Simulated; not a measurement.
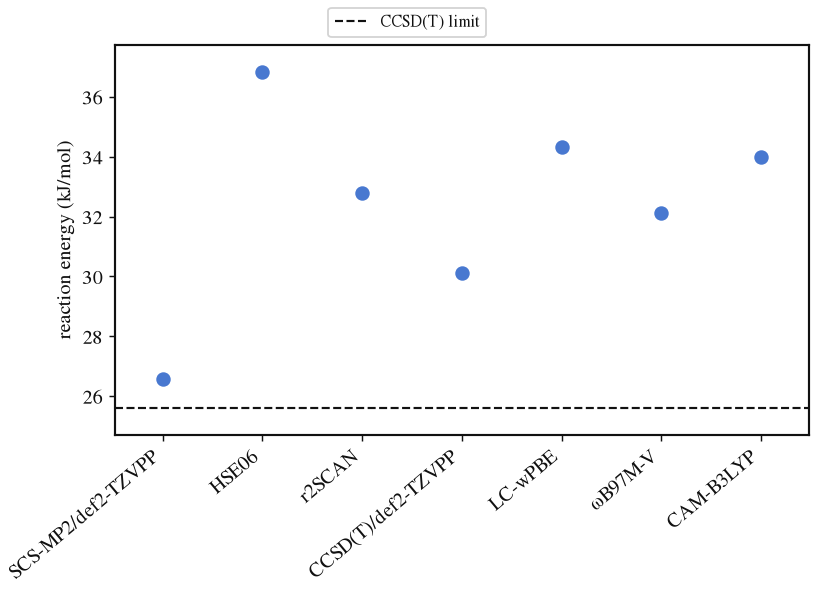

Electronic reaction energy of B₂SiH₅F (FBB[SiH3]) → B₂SiH₅F (B[SiH](B)F) (SMILES in brackets) at several levels (functionals in def2-TZVPP unless a basis is named), isolated molecules at PBE0-D4 triple-zeta geometries, minima by their frequencies, no zero-point or thermal terms. The line is frozen-core CCSD(T) at the basis limit (MP2 extrapolated from triple and quadruple zeta, plus CCSD(T) less MP2 in a smaller set). No dispersion term is added to HSE06, r2SCAN, LC-wPBE and CAM-B3LYP. The distance of SCS-MP2/def2-TZVPP and CCSD(T)/def2-TZVPP to the limit includes basis error. The limit lies 4.5 kJ/mol from CCSD(T)/def2-TZVPP, so the line itself is uncertain by a part of that.

What do zero-point energy and temperature add?

Zero-point change 0.7 kJ/mol; at 298.15 K and 1 bar the CCSD(T) limit plus thermal terms gives an enthalpy of reaction of 26.7 and a free energy of 28.9 kJ/mol (harmonic PBE0-D4 modes, ideal gas).

What range do the values span, the line included?

From 25.6 kJ/mol (CCSD(T) limit) to 36.8 kJ/mol (HSE06).

Note: one conformer of each flexible molecule.
